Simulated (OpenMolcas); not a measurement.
# SiH2F (SMILES F[SiH2]), step by step

Wanted: a single-point energy (UHF/STO-3G), then the energy (CASSCF(3,3)/STO-3G), then a single-point energy (CASPT2(3,3)/STO-3G), then the energy (SC-NEVPT2(3,3)/STO-3G), then the energy (MRCI(3,3)/STO-3G) of SiH2F. 

The results are computed with OpenMolcas 26.06.

2 further runs of the same task are left out: 1 for a known fault of the program, 1 set aside as unsound or not needed.

## Step 1: The structure to begin with

The species is SiH2F (4 atoms), meant as a doublet with charge 0. As SMILES, `F[SiH2]`. The Si2–H3 distance was set to 2.171 Å, away from the relaxed value. At this shape a bond of the SMILES string is far longer than usual.

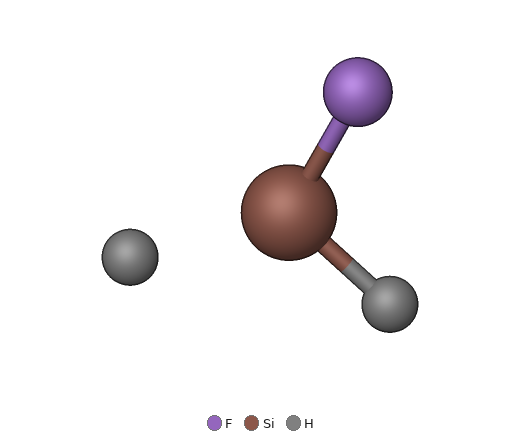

Viewed from a chosen angle; fluorine purple, silicon brown, hydrogen grey.

## Step 2: The energy at UHF/STO-3G (run 1)

coord.xyz

```xyz
4

F      1.754454     0.175842    -0.418125
Si     0.426714    -0.736618    -0.239485
H     -1.219930     0.678520    -0.261640
H      0.685354    -1.532838     0.941405
```

step1.inp

```
* FH2Si Hartree-Fock

&GATEWAY
 BasLib
 $CurrDir
 Coord
 coord.xyz
 Basis
 STO-3G
 Group
 NoSym

&SEWARD

&SCF
 UHF
 Spin
 2
 Scramble
 0.25
 PrOrbitals
 1 1
```

The basis set STO-3G is read from a file made from the Basis Set Exchange's data (not shown).

Started as:

```
$ export MOLCAS_MEM=1860
$ pymolcas step1.inp > step1.log
```

What it wrote:

```text
--- Start Module: gateway ---
[...]
--- Stop Module: gateway /rc=_RC_ALL_IS_WELL_ ---
--- Start Module: seward ---
[...]
      Basis functions           16
--- Stop Module: seward /rc=_RC_ALL_IS_WELL_ ---
--- Start Module: scf ---
[...]
       Convergence after  15 Iterations
[...]
::    Total SCF energy                               -384.6511103704
[...]
      Total spin, S                                     0.6156787032
[...]
      Total electronic charge=   25.000000
      Total            charge=   -0.000000
[...]
      Dipole Moment (debye):
      Origin of the operator (angstrom)=    0.9130   -0.3700   -0.2849
                   X= -3.6149E-01               Y= -9.1691E-01               Z=  3.3065E-02           Total=  9.8615E-01
      Quadrupole Moment (debye*angstrom):
[...]
--- Stop Module: scf /rc=_RC_ALL_IS_WELL_ ---
[...]
```

Run time: 1.8 s. Hardware: 1 thread of Arm Neoverse V1, shared host; peak memory 0.37 GiB.

## Step 3: The energy at CASSCF(3,3)/STO-3G (run 2)

coord.xyz is that of step 2.

step2.input

```
* FH2Si CASSCF

&GATEWAY
  BASLIB=$CurrDir
  COORD=coord.xyz
  BASIS=STO-3G
  GROUP=NoSym

&SEWARD

&RASSCF
  FILEORB=$CurrDir/step1.UnaOrb
  SPIN=2
  NACTEL=3 0 0
  INACTIVE=11
  RAS2=3
  ORBLISTING=Nothing
```

The basis set STO-3G is read from a file made from the Basis Set Exchange's data (not shown).

Started as:

```
$ export MOLCAS_MEM=1860
$ pymolcas step2.input > step2.log
```

What it wrote:

```text
--- Start Module: gateway ---
[...]
--- Stop Module: gateway /rc=_RC_ALL_IS_WELL_ ---
--- Start Module: seward ---
[...]
      Basis functions           16
--- Stop Module: seward /rc=_RC_ALL_IS_WELL_ ---
--- Start Module: rasscf ---
[...]
      Number of active orbitals                  3
[...]
      Spin quantum number                      0.5
[...]
      Active orbitals                            3
[...]
      Number of CSFs                             8
[...]
      Number of root(s) required                 1
[...]
      Convergence after  8 iterations
[...]
      printout of CI-coefficients larger than  0.05 for root  1
      energy=    -384.674914
      conf/sym  111     Coeff  Weight
             1  2u0   0.95140 0.90516
             4  udu  -0.14503 0.02103
             5  02u   0.12794 0.01637
             6  uud  -0.08338 0.00695
             7  u02  -0.12075 0.01458
             8  0u2   0.18021 0.03248
      Natural orbitals and occupation numbers for root  1
      sym 1:   1.858012   1.001814   0.140175
      ************************************************************************************************************************
      *                                                    Final results                                                     *
[...]
::    RASSCF root number  1 Total energy:   -384.67491429
[...]
      Total electronic charge=   25.000000
      Total            charge=   -0.000000
[...]
      Dipole Moment (debye):
      Origin of the operator (angstrom)=    0.9130   -0.3700   -0.2849
                   X= -6.1406E-01               Y= -1.0359E+00               Z= -1.3849E-01           Total=  1.2122E+00
      Quadrupole Moment (debye*angstrom):
[...]
--- Stop Module: rasscf /rc=_RC_ALL_IS_WELL_ ---
[...]
```

Run time: 1.8 s. Hardware: 1 thread of Arm Neoverse V1, shared host; peak memory 0.37 GiB.

## Step 4: A single-point energy at CASPT2(3,3)/STO-3G (run 3)

coord.xyz is that of step 3.

step3.inp

```
* FH2Si CASPT2
>>> EXPORT MOLCAS_PRINT=2

&GATEWAY
 BasLib = $CurrDir
 Coord = coord.xyz
 Basis = STO-3G
 Group = NoSym

&SEWARD

&RASSCF
 FileOrb = $CurrDir/step2.RasOrb
 Spin = 2
 Nactel = 3 0 0
 Inactive = 11
 Ras2 = 3
 OrbListing = Nothing

&CASPT2
 Imaginary = 0.1
 Frozen = 6
```

The basis set STO-3G is read from a file made from the Basis Set Exchange's data (not shown).

Started as:

```
$ export MOLCAS_MEM=1860
$ pymolcas step3.inp > step3.log
```

What it wrote:

```text
--- Start Module: gateway ---
[...]
--- Stop Module: gateway /rc=_RC_ALL_IS_WELL_ ---
[...]
      Basis functions           16
[...]
--- Start Module: rasscf ---
[...]
      Number of active orbitals                  3
[...]
      Spin quantum number                      0.5
[...]
      Active orbitals                            3
[...]
      Number of CSFs                             8
[...]
      Number of root(s) required                 1
[...]
      Convergence after  4 iterations
[...]
      printout of CI-coefficients larger than  0.05 for root  1
      energy=    -384.674914
      conf/sym  111     Coeff  Weight
             1  2u0   0.95140 0.90516
             4  udu  -0.14503 0.02104
             5  02u   0.12794 0.01637
             6  uud  -0.08338 0.00695
             7  u02  -0.12075 0.01458
             8  0u2   0.18021 0.03248
      Natural orbitals and occupation numbers for root  1
      sym 1:   1.858012   1.001813   0.140175
      ************************************************************************************************************************
      *                                                    Final results                                                     *
[...]
::    RASSCF root number  1 Total energy:   -384.67491429
[...]
      Total electronic charge=   25.000000
      Total            charge=   -0.000000
[...]
      Dipole Moment (debye):
      Origin of the operator (angstrom)=    0.9130   -0.3700   -0.2849
                   X= -6.1407E-01               Y= -1.0359E+00               Z= -1.3848E-01           Total=  1.2122E+00
      Quadrupole Moment (debye*angstrom):
[...]
--- Stop Module: rasscf /rc=_RC_ALL_IS_WELL_ ---
--- Start Module: caspt2 ---
[...]
 ###    WARNING: User changed nr of frozen orbitals.                         ###
 ###############################################################################
[...]
      E2 (Variational):          -0.0410164102
      Total energy:            -384.7159307039
[...]
      Reference weight:           0.97840
[...]
::    CASPT2 Root  1     Total energy:   -384.71593070
[...]
--- Stop Module: caspt2 /rc=_RC_ALL_IS_WELL_ ---
[...]
```

Run time: 1.8 s. Hardware: 1 thread of Arm Neoverse V1, shared host; peak memory 0.37 GiB.

## Step 5: The energy at SC-NEVPT2(3,3)/STO-3G (run 4)

coord.xyz is that of step 4.

step4.inp

```
&gateway
  baslib
  $CurrDir
  coord
  coord.xyz
  basis
  STO-3G
  group
  NoSym

&seward

&rasscf
  fileorb
  $CurrDir/step2.RasOrb
  spin
  2
  nactel
  3 0 0
  inactive
  11
  ras2
  3
  orblisting
  Nothing

&caspt2
  sc-nevpt2
  frozen
  6
```

The basis set STO-3G is read from a file made from the Basis Set Exchange's data (not shown).

Started as:

```
$ export MOLCAS_MEM=1860
$ pymolcas step4.inp > step4.log
```

What it wrote:

```text
--- Start Module: gateway ---
[...]
--- Stop Module: gateway /rc=_RC_ALL_IS_WELL_ ---
[...]
      Basis functions           16
[...]
--- Start Module: rasscf ---
[...]
      Number of active orbitals                  3
[...]
      Spin quantum number                      0.5
[...]
      Active orbitals                            3
[...]
      Number of CSFs                             8
[...]
      Number of root(s) required                 1
[...]
      Convergence after  4 iterations
[...]
      printout of CI-coefficients larger than  0.05 for root  1
      energy=    -384.674914
      conf/sym  111     Coeff  Weight
             1  2u0   0.95140 0.90516
             4  udu  -0.14503 0.02104
             5  02u   0.12794 0.01637
             6  uud  -0.08338 0.00695
             7  u02  -0.12075 0.01458
             8  0u2   0.18021 0.03248
      Natural orbitals and occupation numbers for root  1
      sym 1:   1.858012   1.001813   0.140175
      ************************************************************************************************************************
      *                                                    Final results                                                     *
[...]
::    RASSCF root number  1 Total energy:   -384.67491429
[...]
      Total electronic charge=   25.000000
      Total            charge=   -0.000000
[...]
      Dipole Moment (debye):
      Origin of the operator (angstrom)=    0.9130   -0.3700   -0.2849
                   X= -6.1407E-01               Y= -1.0359E+00               Z= -1.3848E-01           Total=  1.2122E+00
      Quadrupole Moment (debye*angstrom):
[...]
--- Stop Module: rasscf /rc=_RC_ALL_IS_WELL_ ---
--- Start Module: caspt2 ---
[...]
 ###    WARNING: User changed nr of frozen orbitals.                         ###
 ###############################################################################
[...]
      E2 (Variational):          -0.0397343199
[...]
      E2 (Variational):          -0.0396758148
      Total energy:            -384.7145901084
[...]
      Reference weight:           0.97963
[...]
::    SC-NEVPT2 Root  1     Total energy:   -384.71459011
[...]
--- Stop Module: caspt2 /rc=_RC_ALL_IS_WELL_ ---
[...]
```

Run time: 1.8 s. Hardware: 1 thread of Arm Neoverse V1, shared host; peak memory 0.37 GiB.

## Step 6: The energy at MRCI(3,3)/STO-3G (run 5)

coord.xyz is that of step 5.

step5.inp

```
* FH2Si MRCI

&gateway
 baslib = $CurrDir
 coord = coord.xyz
 basis = STO-3G
 group = NoSym

&seward

&rasscf
 fileorb = $CurrDir/step2.RasOrb
 spin = 2
 nactel = 3 0 0
 inactive = 11
 ras2 = 3
 orblisting = Nothing

&motra
 lumorb
 frozen = 6

&guga
 electrons = 13
 spin = 2
 inactive = 5
 active = 3
 ciall = 1

&mrci
 sdci
```

The basis set STO-3G is read from a file made from the Basis Set Exchange's data (not shown).

Started as:

```
$ export MOLCAS_MEM=1860
$ pymolcas step5.inp > step5.log
```

What it wrote:

```text
--- Start Module: gateway ---
[...]
--- Stop Module: gateway /rc=_RC_ALL_IS_WELL_ ---
[...]
      Basis functions           16
[...]
      Number of active orbitals                  3
[...]
      Spin quantum number                      0.5
[...]
      Active orbitals                            3
[...]
      Number of CSFs                             8
[...]
      Number of root(s) required                 1
[...]
      Convergence after  4 iterations
[...]
      printout of CI-coefficients larger than  0.05 for root  1
      energy=    -384.674914
      conf/sym  111     Coeff  Weight
             1  2u0   0.95140 0.90516
             4  udu  -0.14503 0.02104
             5  02u   0.12794 0.01637
             6  uud  -0.08338 0.00695
             7  u02  -0.12075 0.01458
             8  0u2   0.18021 0.03248
      Natural orbitals and occupation numbers for root  1
      sym 1:   1.858012   1.001813   0.140175
      ************************************************************************************************************************
      *                                                    Final results                                                     *
[...]
::    RASSCF root number  1 Total energy:   -384.67491429
[...]
      Dipole Moment (debye):
      Origin of the operator (angstrom)=    0.9130   -0.3700   -0.2849
                   X= -6.1407E-01               Y= -1.0359E+00               Z= -1.3848E-01           Total=  1.2122E+00
      Quadrupole Moment (debye*angstrom):
[...]
      *** WARNING: Default frozen orbitals is overwritten by user input.
      *** Default values:   3
[...]
--- Start Module: guga ---
[...]
--- Stop Module: guga /rc=_RC_ALL_IS_WELL_ ---
--- Start Module: mrci ---
[...]
       (But an ACPF correction will be computed)
       USE THE DEFAULT ACPF G-VALUE GFAC=  0.15384615384615385
[...]
                      CI ENERGY:  -384.72949318
[...]
                ACPF CORRECTION:    -0.00232966
[...]
      Total electronic charge=   25.000000
      Total            charge=   -0.000000
[...]
     ACPF CORRECTION:     -0.00232966
[...]
  CI State   1     Total energy:   -384.72949318     QDav:     -0.00277477     QACPF:     -0.00232966
[...]
--- Stop Module: mrci /rc=_RC_ALL_IS_WELL_ ---
[...]
```

Wall time 2.1 s (1 thread of Arm Neoverse V1, shared host); peak memory 0.37 GiB.

## Step 7: Summary of results

| quantity | value |
| --- | --- |
| run 1, UHF/STO-3G: total energy | -384.65111 Eh |
| run 1, UHF/STO-3G: dipole moment | 0.99 D |
| run 1, UHF/STO-3G: HOMO energy (highest over α and β) | -6.42 eV |
| run 1, UHF/STO-3G: LUMO energy (lowest over α and β) | 5.85 eV |
| run 1, UHF/STO-3G: ⟨S²⟩ | 0.995 |
| run 2, CASSCF(3,3)/STO-3G: total energy | -384.67491 Eh |
| run 2, CASSCF(3,3)/STO-3G: dipole moment (CASSCF density) | 1.21 D |
| run 3, CASPT2(3,3)/STO-3G: total energy | -384.71593 Eh |
| run 3, CASPT2(3,3)/STO-3G: dipole moment (CASSCF density) | 1.21 D |
| run 4, SC-NEVPT2(3,3)/STO-3G: total energy | -384.71459 Eh |
| run 4, SC-NEVPT2(3,3)/STO-3G: dipole moment (CASSCF density) | 1.21 D |
| run 5, MRCI(3,3)/STO-3G: total energy | -384.72949 Eh |
| run 5, MRCI(3,3)/STO-3G: dipole moment (CASSCF density) | 1.21 D |

⟨S²⟩ (run 1, UHF/STO-3G) is 0.99 where a pure doublet has 0.75: the reference is spin-contaminated. Mulliken charges (run 3, CASPT2(3,3)/STO-3G) of the CASSCF density run from -0.33 on F1 to +0.61 on Si2; they depend strongly on the basis. Mulliken charges (run 4, SC-NEVPT2(3,3)/STO-3G) of the CASSCF density run from -0.33 on F1 to +0.61 on Si2. Mulliken charges (run 5, MRCI(3,3)/STO-3G) of the CASSCF density run from -0.33 on F1 to +0.61 on Si2; they depend strongly on the basis.
